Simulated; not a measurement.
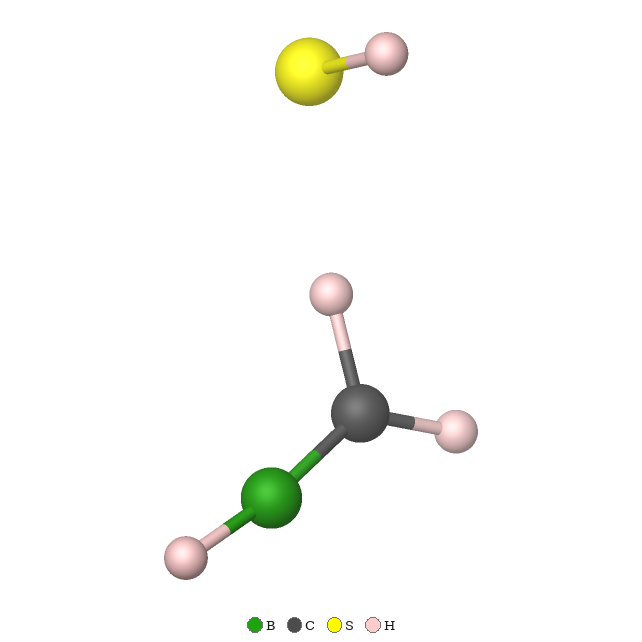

The species has charge −1 and is a spin singlet. The computed structure is the end point of a PBE-D4/def2-SVPD optimisation. No frequency run is at hand to confirm it as a minimum. Properties computed with RKS PBE-D4/def2-SVPD.

### Estimate the dispersion correction.

−10.7 kJ/mol.

Time and hardware: the run behind this (7 atoms in its input) took 32 s (wall time) on 2 threads of Arm Neoverse V2. The host was shared, and the program was a development build.
